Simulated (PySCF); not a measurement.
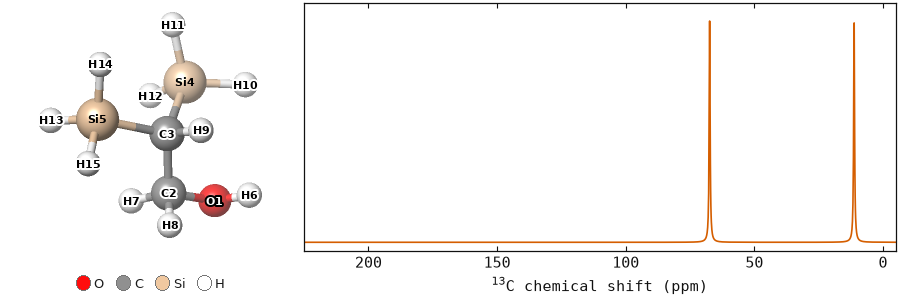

Spectrum and numbered structure of C₂H₁₀OSi₂, SMILES OCC([SiH3])[SiH3]. GIAO shifts, PBE0/pcSseg-1 with PySCF 2.14.0, at a GFN2-xTB geometry (no frequency check), against TMS for ¹³C computed at the same level. Gas phase, fully decoupled, line heights follow the number of nuclei, widths are arbitrary (no quadrupolar broadening); values of one conformer, averaged over nuclei that symmetry or rotation about single bonds exchange, these motions taken as fast; other conformers aren't averaged in.

Q: Assign the ¹³C signals to the numbered atoms.

A:
```csv
δ (ppm),nuclei,atoms
67.4,1,C2
11.2,1,C3
```

Known limits of this run: the tight-binding geometry is rougher than a DFT one and adds to the error.

Timing: the PBE0/pcSseg-1 NMR shielding run behind this (15 atoms in its input) took 25 s of wall time on one thread of Arm Neoverse N1, with a peak memory of 0.72 GiB. The host was shared with other jobs, which can slow a run.
